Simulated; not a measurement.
**CH5NOSi (SMILES C=N[SiH2]O): density, localisation and related maps**

Input file:

```
crystal:
  periodic: [false, false, false]
  atoms:
    - {symbol: C, position_ang: [-1.557547, 0.206341, 0.645845]}
    - {symbol: "N", position_ang: [-0.440874, 0.747419, 0.420978]}
    - {symbol: O, position_ang: [1.160491, 1.291993, -1.786798]}
    - {symbol: Si, position_ang: [-0.095738, 1.875193, -0.875168]}
    - {symbol: H, position_ang: [-2.477378, 0.384079, 0.045323]}
    - {symbol: H, position_ang: [-1.683647, -0.502915, 1.486410]}
    - {symbol: H, position_ang: [-1.237243, 2.043767, -1.823376]}
    - {symbol: H, position_ang: [0.243434, 3.168087, -0.210444]}
    - {symbol: H, position_ang: [1.967214, 1.078561, -1.307951]}
basis:
  gaussian: {orbitals: def2-TZVPD}
hamiltonian: {xc: pbe0}
output: {forces: true, orbitals: {seedname: orbitals}}
```

Run with:

```sh
dft run input.yaml --threads 2 --pin off --max-ram 5220MiB --events-out events.jsonl --progress --plain --runs-dir runs
```

Geometry: PBE0-D4/def2-SVP.

Method: isolated molecule in a Gaussian basis; Kohn-Sham density functional theory, functional PBE0.

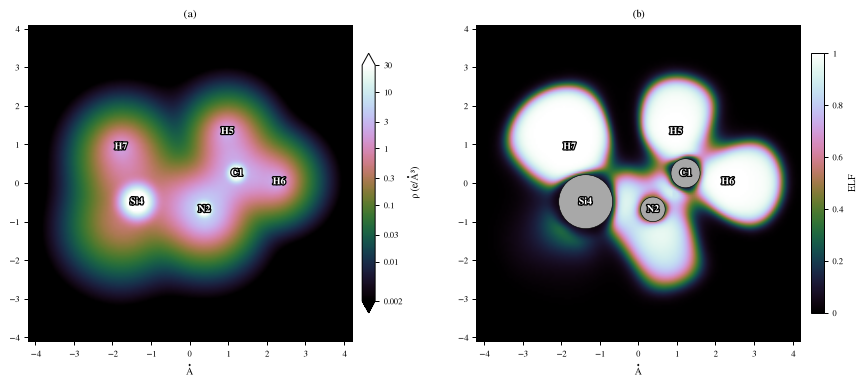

Figure 1. (a) total electron density; (b) ELF on the plane of atoms C1, N2 and Si4. Grey discs cover the atomic cores in the ELF map.

> What does the map show?

- The section cuts through C, N, Si and H sites.
- C–N (1.26 Å): ρ is about 2.9 e/Å³ halfway; the ELF peaks at about 0.90 between the atoms; a short, multiple covalent bond.
- Si–N (1.75 Å): ρ is about 1.1 e/Å³ halfway; the ELF peaks at about 0.95 between the atoms (a shared but strongly polarised pair).
- C–H (1.11 Å): ρ is about 2 e/Å³ halfway; the ELF climbs to about 1 towards the hydrogen, as it does in any bond to H: an ordinary covalent bond to hydrogen.
- Si–H (1.49 Å): ρ at the midpoint is about 0.82 e/Å³; the ELF climbs to about 1 towards the hydrogen.
- The ELF also peaks beside N2, away from the bonds: lone-pair regions.

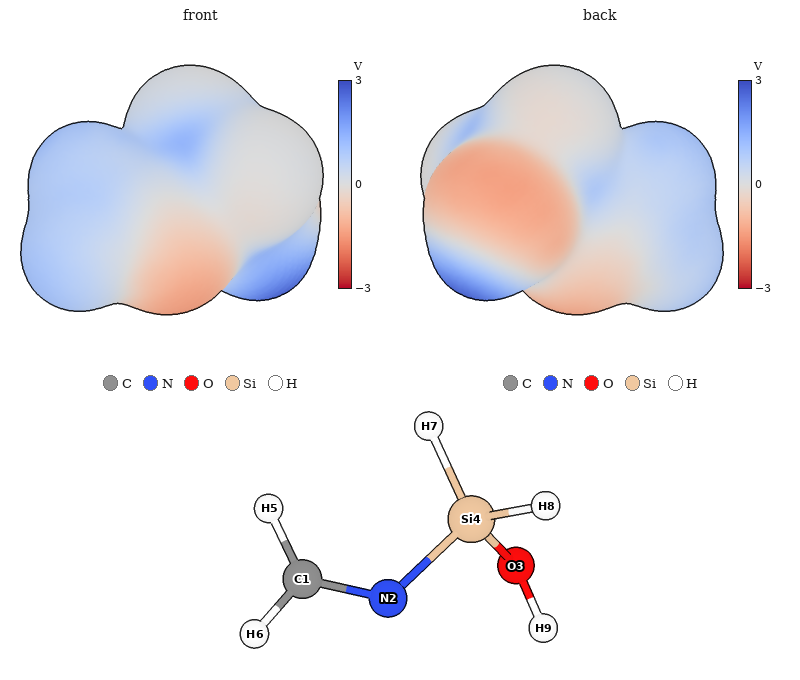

Figure 2. The molecular electrostatic potential painted on the density surface at 0.002 e/bohr³, seen from the front and from behind; red is negative and blue positive. The bare structure is drawn below in the same view.

> Describe the electrostatic potential map.

The most negative region (about −1.4 V) lies over N2 and O3, the most positive (about +2.5 V) over H9.

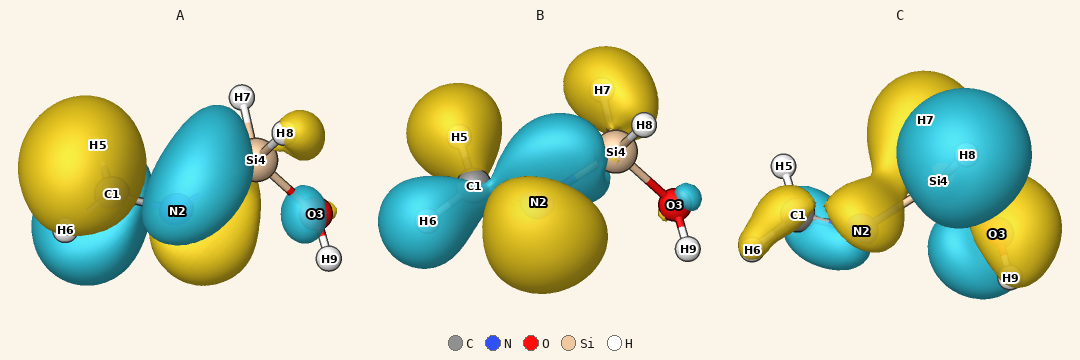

Figure 3. Three frontier orbitals at ±0.08 Å⁻³ᐟ² (yellow and cyan are the two phases), in no order.

> Order the three orbitals by energy and name them.

C is the HOMO−1 (−8.89 eV). Its weight (Hirshfeld) is mainly on O3 (about 30 %), H8 (about 25 %), Si4 (about 25 %) and H7 (about 10 %). B is the HOMO (−7.28 eV). Its weight (Hirshfeld) is mainly on N2 (about 55 %), C1 (about 15 %), Si4 (about 10 %), H5 (about 10 %) and H6 (about 5 %). A is the LUMO (−1.16 eV). It lies mainly on C1 (about 45 %), N2 (about 30 %), Si4 (about 10 %), H6 (about 5 %) and H5 (about 5 %); π-antibonding (π*) across C1–N2.

> What is the HOMO–LUMO gap?

6.12 eV between the orbital energies.

Run time: the run behind this (9 atoms in its input) took 5.1 s on 2 threads of Arm Neoverse V2. The host was shared, and the program was a development build.
